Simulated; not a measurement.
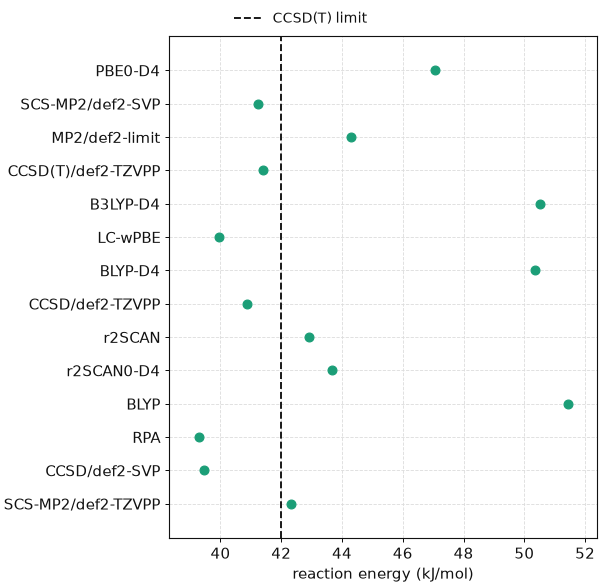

Electronic reaction energy of NaLi ([Li][Na]) + LiHS ([Li][SH]) → NaHS ([Na][SH]) + Li₂ ([Li][Li]) (SMILES in brackets) at several levels (functionals in def2-TZVPP unless a basis is named), isolated molecules at PBE0-D4 triple-zeta geometries, minima by their frequencies, no zero-point or thermal terms. The line is frozen-core CCSD(T) at the basis limit (MP2 extrapolated from triple and quadruple zeta, plus CCSD(T) less MP2 in a smaller set). RPA holds a correlation term that converges slowly with the basis, so part of the distance to the limit is basis error. No dispersion term is added to LC-wPBE, r2SCAN and BLYP. The distance of SCS-MP2/def2-SVP, CCSD(T)/def2-TZVPP, CCSD/def2-TZVPP, CCSD/def2-SVP and SCS-MP2/def2-TZVPP to the limit includes basis error.

What range do the values span, the line included?

Answer. From 39.3 kJ/mol (RPA) to 51.4 kJ/mol (BLYP).

What do zero-point energy and temperature add?

Answer. Zero-point change −1.2 kJ/mol; at 298.15 K and 1 bar the CCSD(T) limit plus thermal terms gives an enthalpy of reaction of 41.1 and a free energy of 42.5 kJ/mol (harmonic PBE0-D4 modes, ideal gas).

Caveats: outer-core shells are correlated without core-valence functions, which makes the correlated values less sure.
